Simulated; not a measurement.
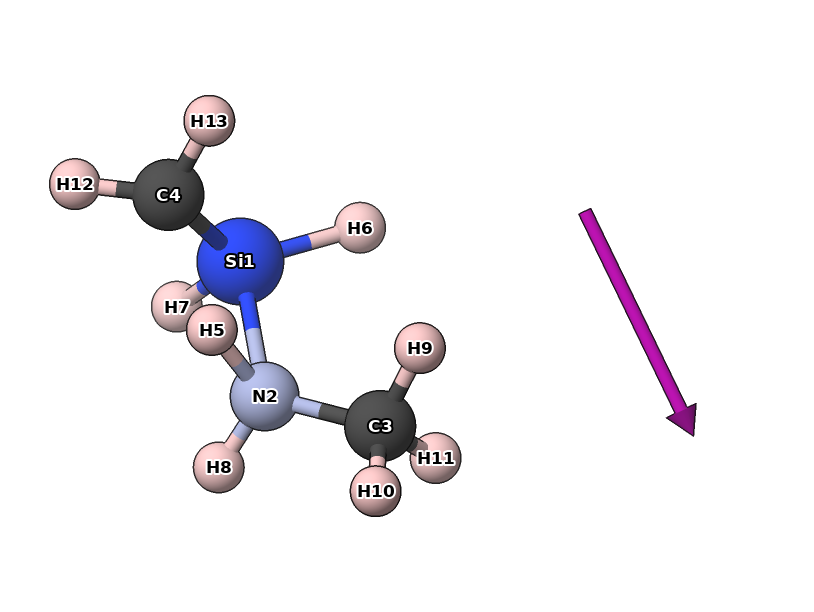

The arrow beside the molecule shows the direction of the dipole moment, from the negative to the positive end (its length means nothing). The computed structure is the end point of a PBE0-D4/def2-TZVP saddle-point search. Method: RKS PBE0-D4/def2-TZVP.

> How large is the dipole moment?

3.67 D; it points from the side of H12, H13 to the side of H10, H11 (the outermost atoms at the two ends).

Time and hardware: a run of the PBE0-D4/def2-TZVP vibrational analysis behind this (13 atoms in its input) took 2.1 min (wall time) on 4 threads of Arm Neoverse V2. The host was shared with other jobs. The program was a development build.
